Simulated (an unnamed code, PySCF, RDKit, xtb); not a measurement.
# C3H5Be: from the formula to a structure

Task: start from the formula C3H5Be (odd number of electrons), draw up candidate structures, narrow them down in stages, and characterise the one that lies lowest at 298.15 K.

Plan: many cheap relaxations first (GFN2-xTB), then density-functional screening, relaxation at PBE0-D3(BJ)/def2-SVP, vibrations and a final energy. The numbers are computed, not measured.

3 further runs of the same task are left out: 3 set aside as unsound or not needed.

**1. Drawing up candidates**

A program enumerates the bonding patterns with one Lewis structure each (two rings at most, one unusual centre or charged pair), with their diastereomers. O–O, O–halogen and N–halogen bonds and N–N–N chains are not drawn. That gives 38 candidates.

c053 [Be][CH]1CC1; c058 [Be]/[CH]=C/C; c137 [Be][CH2]C[CH]; c173 [BeH][C]1CC1; c176 [Be]1[CH2][CH][CH2]1; c184 [CH2][Be][C]C; c261 [BeH][CH2][C]=C; c267 [Be][CH]([CH])C; c275 C[C@@H]1[Be][CH]1; c278 [CH]=[CH][Be][CH3]; c299 [BeH][CH2]C=[CH]; c311 [Be]1[CH]C[CH2]1; c313 [Be][CH2][C]C; c327 [CH][CH2][Be][CH2]; c346 [BeH]/[CH]=[C]\C; c375 [BeH][C]C[CH2]; c456 [BeH][CH]([CH])[CH2]; c459 [BeH][C](=[CH])C; c460 C[C]1[Be][CH2]1; c467 [CH3][Be-]1[CH][CH+]1; c499 [Be][C]CC; c510 [Be][CH2]C=C; c547 [BeH][CH]C[CH]; c550 [Be][C](=C)C; c580 [BeH]/[CH]=[C]/C; c609 [BeH]/[CH]=C/[CH2]; c634 [CH][Be][CH]C; c765 [BeH][CH]1[CH]C1; c773 C=[C][Be][CH3]; c821 [CH][Be][CH2][CH2]; c832 [BeH]/[C]=C\C; c836 [Be]/[CH]=C\C; c843 [CH2][C@@H]1[Be][CH2]1; c858 [CH2+][Be-]1[CH][CH2]1; c885 [BeH][C]([CH2])=C; c887 [BeH]/[CH]=C\[CH2]; c924 [CH2][Be][CH]=C; c933 [BeH]/[C]=C/C.

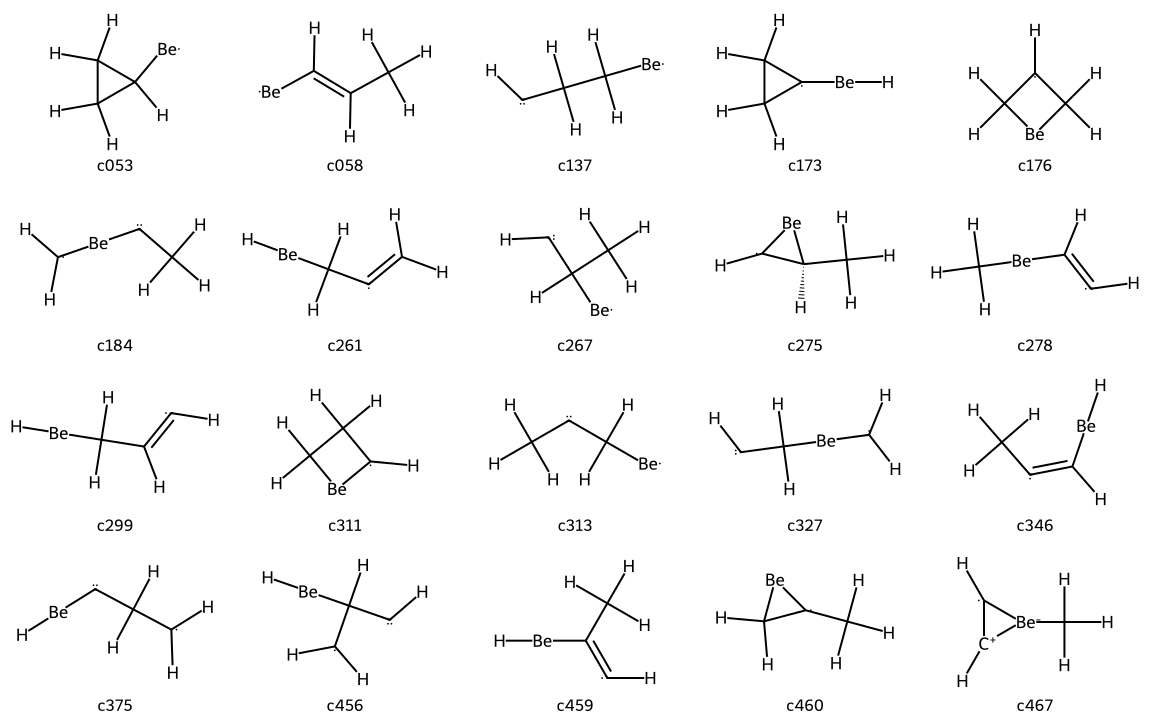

Structural formulas of the candidates (the first 20).

Candidates are built by distance geometry, with a force field where one applies, in up to four conformers (letters a to d). 2 starts with atoms placed at random are added, to find patterns that the rules miss.

**2. First filter: tight binding**

All 53 starts are relaxed the same way. One of them, c459a (enumerated, embedded by distance geometry and UFF), in full:

File start.xyz:

```xyz
9
c459a
C      0.979007     0.092830    -0.580811
C     -0.232355    -0.212427    -0.111516
C      1.830051    -1.026222    -1.076052
Be     0.215203     1.458674    -0.089377
H      0.314954     0.855982    -3.195762
H     -0.653383    -1.216966    -0.169151
H      1.458548    -1.493139    -1.924675
H      2.822403    -0.564537    -1.346792
H      2.069840    -1.749383    -0.271997
```

The run is started by

```sh
xtb start.xyz --gfn 2 --opt --uhf 1
```

Standard output (excerpt; [...] marks lines left out):

```text
* xtb version 6.7.1
[...]
          :  # basis functions                  21          :
[...]
          :  # electrons                        19          :
[...]
          :  Hamiltonian                  GFN2-xTB          :
[...]
          :  net charge                          0          :
          :  unpaired electrons                  1          :
[...]
   *** convergence criteria satisfied after 50 iterations ***
[...]
   *** GEOMETRY OPTIMIZATION CONVERGED AFTER 26 ITERATIONS ***
[...]
   *** convergence criteria satisfied after 3 iterations ***
[...]
         ::                     SUMMARY                     ::
         :::::::::::::::::::::::::::::::::::::::::::::::::::::
         :: total energy              -9.543410253095 Eh    ::
         :: gradient norm              0.000359485474 Eh/a0 ::
         :: HOMO-LUMO gap              3.362007602854 eV    ::
         ::.................................................::
         :: SCC energy                -9.721074292786 Eh    ::
         :: -> isotropic ES           -0.038740680736 Eh    ::
         :: -> anisotropic ES          0.005898953043 Eh    ::
         :: -> anisotropic XC          0.002558756919 Eh    ::
         :: -> dispersion             -0.003760965180 Eh    ::
         :: repulsion energy           0.177664039691 Eh    ::
         :: add. restraining           0.000000000000 Eh    ::
         :: total charge               0.000000000000 e     ::
         :::::::::::::::::::::::::::::::::::::::::::::::::::::
[...]
        10        1.0000           -0.2914963              -7.9320 (HOMO)
        11                         -0.1679448              -4.5700 (LUMO)
[...]
          | TOTAL ENERGY               -9.543410253095 Eh   |
          | GRADIENT NORM               0.000359485474 Eh/α |
          | HOMO-LUMO GAP               3.362007602854 eV   |
           -------------------------------------------------
[...]
```

**3. Distinct minima at GFN2-xTB**

50 of the 53 relaxations converged; 19 ended on a minimum already found. 31 distinct structures remain, the lowest 22 here:

```tsv
label	start	SMILES after	spin	energy (kcal/mol)	note
c609a	drawn	[BeH]/[CH]=C/[CH2]	doublet	0.0	
c299c	drawn	[BeH]1[CH][CH][CH2]1 ‡	doublet	1.1	bonds changed
c346a	drawn	[CH3][C]1[BeH][CH]1 ‡	doublet	1.2	bonds changed
c173a	drawn	[BeH][C]1CC1	doublet	2.2	
c832a	drawn	[BeH]/[C]=C\C	doublet	3.3	
c132	random and drawn	[CH2][C]1[BeH][CH2]1 ‡	doublet	4.1	
c547a	drawn	[BeH]1[CH]2[CH2][CH]12 ‡	doublet	4.5	bonds changed
c885a	drawn	[CH2][C]1[BeH2][CH]1 ‡	doublet	6.1	bonds changed
c261a	drawn	[CH2]1[BeH]2[CH2][C]12 ‡	doublet	13.3	bonds changed
c580a	drawn	[BeH2][C][C][CH3] ‡	doublet	13.6	bonds changed
c176a	drawn	[CH2]1[Be]2[CH2][CH]12 ‡	doublet	16.0	bonds changed
c765b	drawn	[Be][CH]1CC1	doublet	24.2	bonds changed
c836a	drawn	[Be]/[CH]=C\C	doublet	26.8	
c267a	drawn	[H]1[Be][CH][CH][CH2]1 ‡	doublet	26.9	bonds changed
c275a	drawn	[Be][CH][CH][CH3] ‡	doublet	27.7	bonds changed
c460b	drawn	[Be][C](=C)C	doublet	27.8	
c550a	drawn	[Be][C](=C)C	doublet	28.7	
c058a	drawn	[Be]/[CH]=C/C	doublet	28.9	
c137a	drawn	[Be]1[CH][CH2][CH2]1 ‡	doublet	31.7	bonds changed
c081	random	[CH][C][BeH][CH3] ‡	doublet	32.0	
c773b	drawn	C=[C][Be][CH3]	doublet	35.1	
c327a	drawn	[CH2][Be][CH]=C	doublet	46.3	bonds changed
```

‡ marks the bonded skeleton alone, with all bonds drawn single: no Lewis structure was assigned that passes a check against the bond lengths.

GFN2-xTB has no spin polarisation, so it can't rank spin states and is rough for open shells.

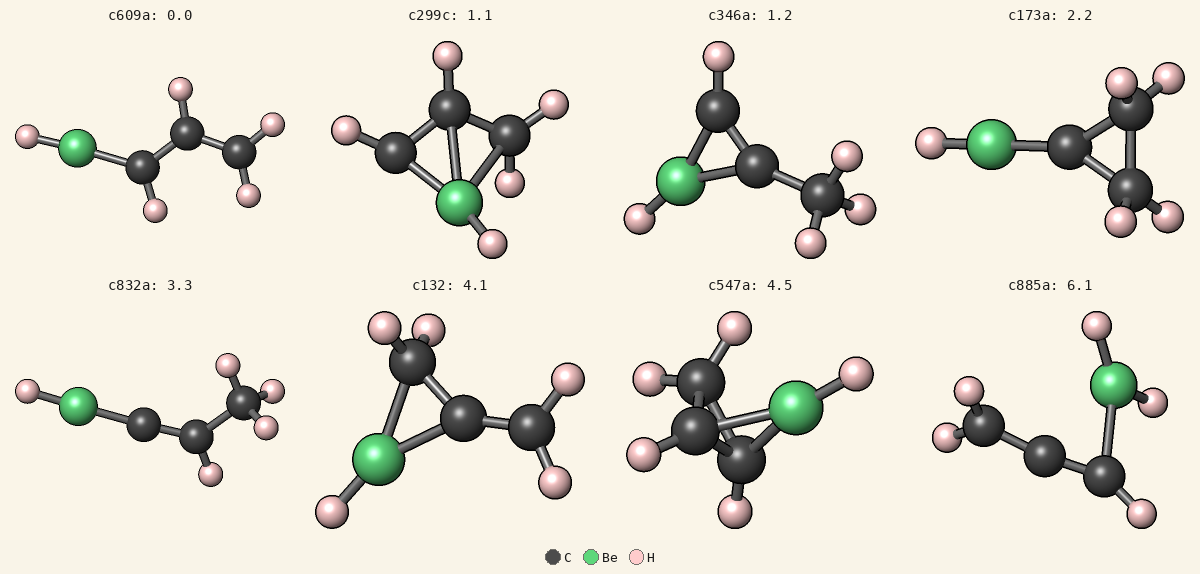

The 8 lowest minima that did not fall apart, with their GFN2-xTB energies in kcal/mol.

**4. Screening with a density functional**

A choice of the minima (the low ones first, few conformers of a pattern, up to a cap) and the lowest that fell apart get a single point at r2SCAN-D4/def2-SVP on the tight-binding geometry, and one at HF/STO-3G for comparison. Within 40 kcal/mol but not screened, among others: c550a, c058a, c137a, c081, c773b. The first, c609a:

File input.yaml:

```yaml
basis:
  gaussian:
    orbitals: def2-SVP
crystal:
  periodic: [false, false, false]
  atoms:
    - {symbol: C, position_ang: [0.968845, 0.158039, -0.432895]}
    - {symbol: C, position_ang: [1.010504, -0.755097, -1.492615]}
    - {symbol: C, position_ang: [1.055282, -2.109371, -1.340970]}
    - {symbol: Be, position_ang: [0.900139, 1.839362, -0.520936]}
    - {symbol: H, position_ang: [0.842908, 3.116316, -0.513981]}
    - {symbol: H, position_ang: [0.980122, -0.370183, 0.524086]}
    - {symbol: H, position_ang: [1.005558, -0.364241, -2.505151]}
    - {symbol: H, position_ang: [1.066223, -2.557123, -0.359883]}
    - {symbol: H, position_ang: [1.082304, -2.779627, -2.182564]}
magnetization:
  spin_polarized: true
  initial_magnetization: 1
hamiltonian:
  xc: {name: r2SCAN}
  dispersion: d4
scf:
  lower_state_search: off
```

The run is started by

```sh
dft run input.yaml --threads 1 --pin off --max-ram 2610MiB --events-out events.jsonl --progress --plain --runs-dir runs
```

Standard output (excerpt; [...] marks lines left out):

```text
Warning: RAYON_NUM_THREADS=1 ignored (pool sized by the plan → 1); use --threads N
Functional definition: r2SCAN
  name "r2SCAN"
[...]
898 factors; their error is unknown
[...]
mean field -3586.52064894 eV, -131.8022028176 hartree, gradient 6.3e-6 eV, S^2 0.791790; 0 other end points of the search recorded, 0 dependent functions left out
reference -3586.52066554 eV, -131.8022034277 hartree; 14, 13 occupied and 62, 63 virtual orbitals, 898 factors
Total energy: -3586.55622312 eV, -131.8035101444 hartree
Checks for a lower state left out: stability, starts, cluster_reference, orbital_swaps, neighbouring_geometries, increment
```

It took 3.9 s on 1 thread of Intel Xeon Platinum 8375C at 2.90GHz (Ice Lake), shared host.

Relative energies in kcal/mol, each column from its lowest structure that stays in one piece:

```tsv
label	SMILES	spin	GFN2-xTB	HF/STO-3G	r2SCAN-D4/def2-SVP
c609a	[BeH]/[CH]=C/[CH2]	doublet	0.0	0.0	0.0
c176a	[CH2]1[Be]2[CH2][CH]12 ‡	doublet	16.0	17.8	3.0
c275a	[Be][CH][CH][CH3] ‡	doublet	27.7	9.6	5.3
c832a	[BeH]/[C]=C\C	doublet	3.3	6.4	7.3
c460b	[Be][C](=C)C	doublet	27.8	12.0	8.1
c836a	[Be]/[CH]=C\C	doublet	26.8	17.9	10.0
c346a	[CH3][C]1[BeH][CH]1 ‡	doublet	1.2	21.5	12.7
c173a	[BeH][C]1CC1	doublet	2.2	13.2	13.7
c299c	[BeH]1[CH][CH][CH2]1 ‡	doublet	1.1	20.3	14.3
c267a	[H]1[Be][CH][CH][CH2]1 ‡	doublet	26.9	26.9	14.9
c765b	[Be][CH]1CC1	doublet	24.2	20.3	17.3
c132	[CH2][C]1[BeH][CH2]1 ‡	doublet	4.1	37.6	22.6
c261a	[CH2]1[BeH]2[CH2][C]12 ‡	doublet	13.3	39.0	22.9
c547a	[BeH]1[CH]2[CH2][CH]12 ‡	doublet	4.5	47.8	33.1
c933a	[Be][C][C][CH3].[H][H] ‡	doublet	61.3	55.8	40.1
c885a	[CH2][C]1[BeH2][CH]1 ‡	doublet	6.1	65.2	50.2
c580a	[BeH2][C][C][CH3] ‡	doublet	13.6	72.5	50.9
```

‡ marks the bonded skeleton alone, with all bonds drawn single: no Lewis structure was assigned that passes a check against the bond lengths.

Measured from c609a, GFN2-xTB misplaces c885a by 44 kcal/mol against r2SCAN-D4/def2-SVP, so minima dropped on its energies alone could hide the lowest isomer.

**5. Relaxing the best candidates**

6 candidates are relaxed at PBE0-D3(BJ)/def2-SVP (chosen among the lowest in one piece). The first, c609a:

input.yaml, as its differences from that of step 4:

```diff
@@ -19,5 +19,5 @@
 hamiltonian:
-  xc: {name: r2SCAN}
-  dispersion: d4
-scf:
-  lower_state_search: off
+  xc: pbe0
+  dispersion: d3bj
+relax:
+  f_tol: 0.003
```

The run is started by

```sh
dft run input.yaml --threads 1 --pin off --max-ram 2610MiB --events-out events.jsonl --progress --plain --runs-dir runs
```

Standard output (excerpt; [...] marks lines left out):

```text
Warning: RAYON_NUM_THREADS=1 ignored (pool sized by the plan → 1); use --threads N
[...]
Functional definition: PBE0
  name "PBE0"
[...]
905 factors; integrals over basis functions are off by at most 4.7e-4 eV
[...]
mean field -3584.12675835 eV, -131.7142289609 hartree, gradient 3.4e-5 eV, S^2 0.784678; 0 other end points of the search recorded, 0 dependent functions left out
[...]
Atom 4 at     0.849944     3.146121    -0.587541 Å, force     0.000002     0.000271    -0.000061 eV/Å
Atom 5 at     0.976104    -0.345005     0.588242 Å, force     0.000015    -0.000202    -0.000137 eV/Å
Atom 6 at     0.997741    -0.344440    -2.493921 Å, force     0.000003     0.000197    -0.000117 eV/Å
Atom 7 at     1.069742    -2.601030    -0.371409 Å, force     0.000019    -0.000205    -0.000017 eV/Å
Atom 8 at     1.089462    -2.772367    -2.234123 Å, force    -0.000030     0.000050    -0.000047 eV/Å
Dipole moment:     0.010474    -0.268532    -0.017935 e Å
```

Run time: 30 s. Hardware: 1 thread of Intel Xeon Platinum 8375C at 2.90GHz (Ice Lake), shared host.

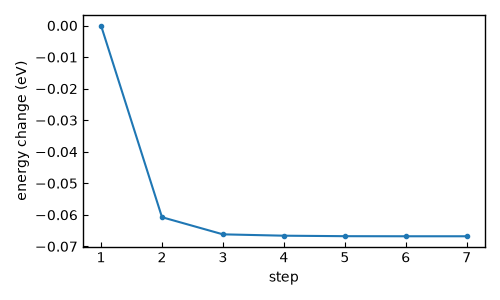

Energy along the run, all evaluated steps.

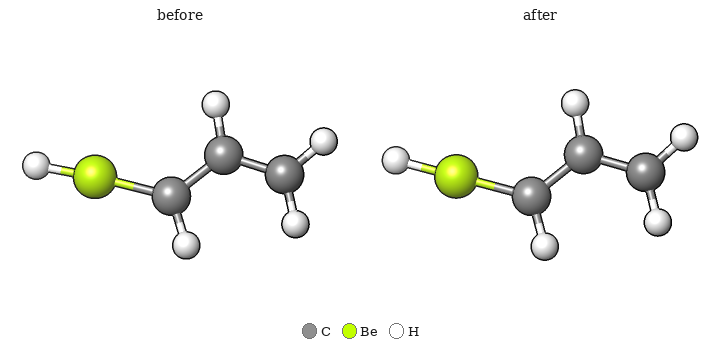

Before and after, at one scale.

After the run. Bond lengths: C1–C2 1.405 Å, C2–C3 1.381 Å, C1–Be4 1.664 Å, Be4–H5 1.337 Å, C1–H6 1.104 Å, C2–H7 1.099 Å, C3–H8 1.094 Å, C3–H9 1.093 Å. Angles: C1–C2–C3 125.2°, C2–C1–Be4 126.4°, C1–C2–H7 118.4°, C3–C2–H7 116.4°, C2–C1–H6 113.1°, Be4–C1–H6 120.5°, C2–C3–H8 120.7°, C2–C3–H9 121.7°, C1–Be4–H5 180.0°, H8–C3–H9 117.6°.

**6. After refinement**

```tsv
label	spin	r2SCAN-D4/def2-SVP (kcal/mol)	PBE0-D3(BJ)/def2-SVP, relaxed (kcal/mol)	time
c609a	doublet	0.0	0.0	30 s
c176a	doublet	3.0	1.1	41 s
c275a	doublet	5.3	3.6	36 s
c836a	doublet	10.0	3.9	35 s
c460b	doublet	8.1	6.3	33 s
c832a	doublet	7.3	7.6	25 s
```

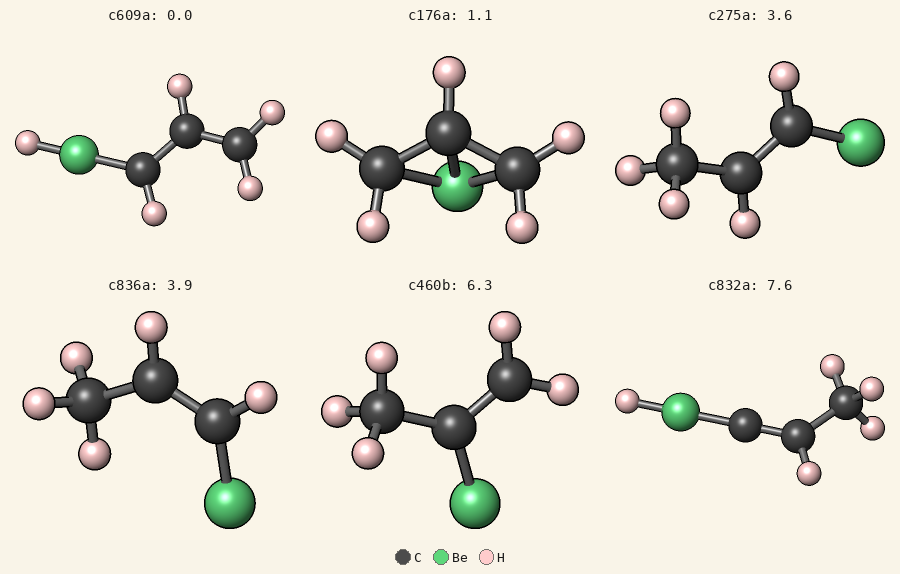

The relaxed structures, with energies at PBE0-D3(BJ)/def2-SVP in kcal/mol.

**7. Harmonic analysis of the finalists**

The lowest few in one piece go on as finalists (c460b, c832a drop out). Harmonic vibrations at PBE0-D3(BJ)/def2-SVP test each finalist and give the zero-point energy and the thermal terms. The first, c609a:

File input.yaml:

```yaml
crystal:
  periodic: [false, false, false]
  atoms:
    - {symbol: C, position_ang: [0.963827, 0.153486, -0.396213]}
    - {symbol: C, position_ang: [1.006118, -0.748377, -1.472101]}
    - {symbol: C, position_ang: [1.058258, -2.123067, -1.355914]}
    - {symbol: Be, position_ang: [0.900688, 1.812754, -0.501928]}
    - {symbol: H, position_ang: [0.849944, 3.146121, -0.587541]}
    - {symbol: H, position_ang: [0.976104, -0.345005, 0.588242]}
    - {symbol: H, position_ang: [0.997741, -0.344440, -2.493921]}
    - {symbol: H, position_ang: [1.069742, -2.601030, -0.371409]}
    - {symbol: H, position_ang: [1.089462, -2.772367, -2.234123]}
basis:
  gaussian:
    orbitals: def2-SVP
total_charge: 0
magnetization:
  spin_polarized: true
  initial_magnetization: 1
hamiltonian:
  xc: {name: PBE0}
  dispersion: d3bj
scf:
  lower_state_search: "off"
phonons: {}
```

The run is started by

```sh
dft run input.yaml --threads 1 --pin off --max-ram 2610MiB --events-out events.jsonl --progress --plain --runs-dir runs
```

Standard output (excerpt; [...] marks lines left out):

```text
Warning: RAYON_NUM_THREADS=1 ignored (pool sized by the plan → 1); use --threads N
[... 2 set-up lines as earlier in the session ...]
[...]
905 factors; integrals over basis functions are off by at most 4.4e-4 eV
[...]
mean field -3584.19394731 eV, -131.7166981096 hartree, gradient 6.6e-6 eV, S^2 0.787157; 0 other end points of the search recorded, 0 dependent functions left out
[...]
Atom 7 at     1.069742    -2.601030    -0.371409 Å, force     0.000019    -0.000209    -0.000002 eV/Å
Atom 8 at     1.089462    -2.772367    -2.234123 Å, force    -0.000030     0.000055    -0.000043 eV/Å
Dipole moment:     0.010474    -0.268531    -0.017935 e Å
Vibrations: 166.60 182.02 442.44 553.11 582.37 609.37 758.47 849.72 855.88 994.94 1019.15 1208.77 1251.98 1267.26 1446.53 1515.34 2166.30 3102.75 3143.00 3162.06 3275.12 cm⁻¹, zero-point energy 1.770071 eV
Checks for a lower state left out: stability, starts, cluster_reference, orbital_swaps, neighbouring_geometries, increment
```

Run time: 2.1 min. Hardware: 1 thread of Intel Xeon Platinum 8375C at 2.90GHz (Ice Lake), shared host.

**8. Zero-point energy and free-energy terms**

At 298.15 K and 1 atm, ideal gas, rigid rotor and harmonic oscillator:

```tsv
label	SMILES	spin	point group	lowest mode (cm⁻¹)	zero-point (kcal/mol)	G − E (kcal/mol)
c609a	[BeH]/[CH]=C/[CH2]	doublet	Cs	167	40.8	23.6
c176a	[CH2]1[Be]2[CH2][CH]12 ‡	doublet	Cs	398	43.8	27.3
c275a	[Be][CH][CH][CH3] ‡	doublet	Cs	188	44.0	26.7
c836a	[Be]/[CH]=C\C	doublet	Cs	180	44.1	26.8
```

‡ marks the bonded skeleton alone, with all bonds drawn single: no Lewis structure was assigned that passes a check against the bond lengths.

**9. Last filter: a higher level**

Each finalist gets a single point at CCSD(T)/def2-SVP + MP2/def2-TZVPP - MP2/def2-SVP.

c609a, CCSD(T)/def2-SVP:

input.yaml, as its differences from that of step 7:

```diff
@@ -15,3 +15,2 @@
     orbitals: def2-SVP
-total_charge: 0
 magnetization:
@@ -19,7 +18,6 @@
   initial_magnetization: 1
-hamiltonian:
-  xc: {name: PBE0}
-  dispersion: d3bj
+correlation:
+  method: ccsd_t
+  frozen_orbitals: {H: 0, Be: 0, C: 1}
 scf:
-  lower_state_search: "off"
-phonons: {}
+  omitted_lower_state_checks: [cluster_reference]
```

The run is started by

```sh
dft run input.yaml --threads 1 --pin off --max-ram 2610MiB --events-out events.jsonl --progress --plain --runs-dir runs
```

Standard output (excerpt; [...] marks lines left out):

```text
Warning: RAYON_NUM_THREADS=1 ignored (pool sized by the plan → 1); use --threads N
Functional definition: HF
  name "HF"
[...]
827 factors; integrals over basis functions are off by at most 1.6e-3 eV
[...]
mean field -3564.66976758 eV, -130.9991977385 hartree, gradient 6.4e-6 eV, S^2 0.955909; 0 other end points of the search recorded, 0 dependent functions left out
3 core orbitals not correlated: weight in the atoms' cores, before any rotation towards them, 1.000 or more for the frozen orbitals, at most 0.000 for the correlated occupied ones
reference -3564.66976758 eV, -130.9991977385 hartree; 11, 10 occupied and 62, 63 virtual orbitals, 827 factors
second order -10.76954642 eV of doubles, -0.00000000 eV of singles
cycle   1  -11.62765274 eV  change   -8.6e-1 eV  update   9.2e-2
[...]
cycle  12  -12.22041768 eV  change    6.2e-6 eV  update   1.6e-5
perturbative correction -0.40599572 eV, -0.0149200676 hartree
Total energy: -3577.29618098 eV, -131.4632098724 hartree
Checks for a lower state left out: cluster_reference
```

Wall time 13 s (1 thread of Intel Xeon Platinum 8375C at 2.90GHz (Ice Lake), shared host); peak memory 0.47 GiB.

**10. c609a at MP2/def2-TZVPP**

input.yaml, as its differences from that of step 9:

```diff
@@ -13,11 +13,4 @@
 basis:
-  gaussian:
-    orbitals: def2-SVP
-magnetization:
-  spin_polarized: true
-  initial_magnetization: 1
-correlation:
-  method: ccsd_t
-  frozen_orbitals: {H: 0, Be: 0, C: 1}
-scf:
-  omitted_lower_state_checks: [cluster_reference]
+  gaussian: {orbitals: def2-TZVPP}
+magnetization: {spin_polarized: true, initial_magnetization: 1}
+correlation: {method: mp2, frozen_orbitals: {H: 0, Be: 0, C: 1}}
```

The run is started by

```sh
dft run input.yaml --threads 1 --pin off --max-ram 2610MiB --events-out events.jsonl --progress --plain --runs-dir runs
```

Standard output (excerpt; [...] marks lines left out):

```text
Warning: RAYON_NUM_THREADS=1 ignored (pool sized by the plan → 1); use --threads N
[... 2 set-up lines as earlier in the session ...]
[...]
1107 factors; integrals over basis functions are off by at most 1.0e-3 eV
[...]
mean field -3568.61015789 eV, -131.1440044116 hartree, gradient 4.7e-6 eV, S^2 0.952517; 0 other end points of the search recorded, 0 dependent functions left out
3 core orbitals not correlated: weight in the atoms' cores, before any rotation towards them, 1.000 or more for the frozen orbitals, at most 0.000 for the correlated occupied ones
reference -3568.61015789 eV, -131.1440044116 hartree; 11, 10 occupied and 168, 169 virtual orbitals, 1107 factors
second order -14.14821954 eV of doubles, -0.00000000 eV of singles
Total energy: -3582.75837743 eV, -131.6639418897 hartree
```

It took 5.7 s on 1 thread of Intel Xeon Platinum 8375C at 2.90GHz (Ice Lake), shared host.

(Continued in part 2 of 2.)
